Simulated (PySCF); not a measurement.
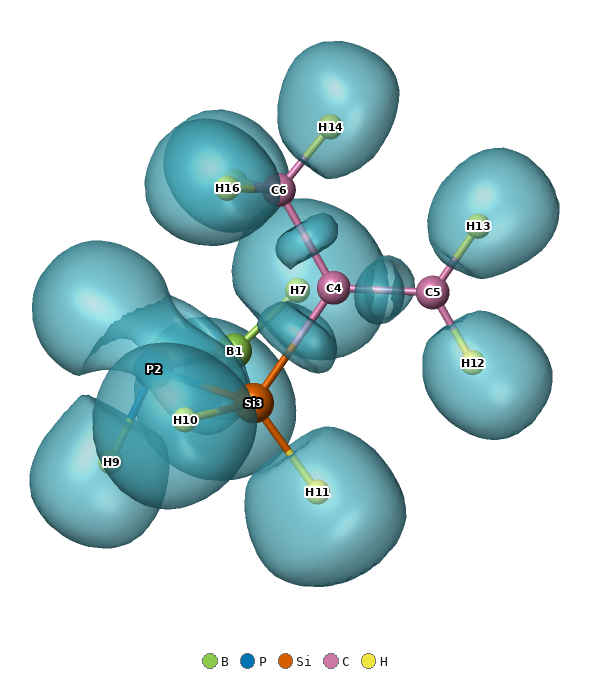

C$_{3}$H$_{10}$BPSi (SMILES BP[SiH2]C(=C)C). Isosurface of the ELF at 0.8 (cyan), seen at an oblique angle. Core shells and regions of very low density are left out.

Geometry: GFN2-xTB.

Method: PBE0/def2-SVPD, SCF density, gas phase (PySCF 2.14.0).

```json
{"atom": "B", "x (Å)": "2.3912", "y (Å)": "0.3574", "z (Å)": "1.3380"}
{"atom": "P", "x (Å)": "1.7120", "y (Å)": "1.3254", "z (Å)": "-0.0554"}
{"atom": "Si", "x (Å)": "0.3151", "y (Å)": "-0.0153", "z (Å)": "-1.1736"}
{"atom": "C", "x (Å)": "-1.0842", "y (Å)": "-0.4436", "z (Å)": "0.0239"}
{"atom": "C", "x (Å)": "-1.4913", "y (Å)": "-1.6892", "z (Å)": "0.2276"}
{"atom": "C", "x (Å)": "-1.6954", "y (Å)": "0.7125", "z (Å)": "0.7541"}
{"atom": "H", "x (Å)": "1.6367", "y (Å)": "-0.1327", "z (Å)": "2.0877"}
{"atom": "H", "x (Å)": "3.5395", "y (Å)": "0.3373", "z (Å)": "1.5543"}
{"atom": "H", "x (Å)": "2.7619", "y (Å)": "1.4057", "z (Å)": "-0.9444"}
{"atom": "H", "x (Å)": "-0.1657", "y (Å)": "0.8009", "z (Å)": "-2.2970"}
{"atom": "H", "x (Å)": "0.9384", "y (Å)": "-1.2436", "z (Å)": "-1.6891"}
{"atom": "H", "x (Å)": "-1.0569", "y (Å)": "-2.5247", "z (Å)": "-0.2949"}
{"atom": "H", "x (Å)": "-2.2805", "y (Å)": "-1.9281", "z (Å)": "0.9253"}
{"atom": "H", "x (Å)": "-2.4415", "y (Å)": "0.3814", "z (Å)": "1.4742"}
{"atom": "H", "x (Å)": "-0.9196", "y (Å)": "1.2719", "z (Å)": "1.2789"}
{"atom": "H", "x (Å)": "-2.1674", "y (Å)": "1.3936", "z (Å)": "0.0467"}
```

Question: Where are the electrons localised?

Answer: The surface consists of two regions between bonded C–C atoms (shared pairs), one region between bonded C–Si atoms (shared pairs), ten regions around hydrogen nuclei and one region on P in which the atom's valence shell and bonds are merged.

Values along some short contacts:
C–C (1.33 Å): the ELF peaks at about 0.95 between the atoms: a multiple bond. B–P (1.83 Å): the ELF peaks at about 0.95 between the atoms: localised, covalent bonding.

The TDDFT PBE0/def2-SVPD run behind this (16 atoms in its input) took 24 s of wall time on one thread of Intel Xeon 6975P-C, with a peak memory of 0.86 GiB. The host was shared with other jobs.
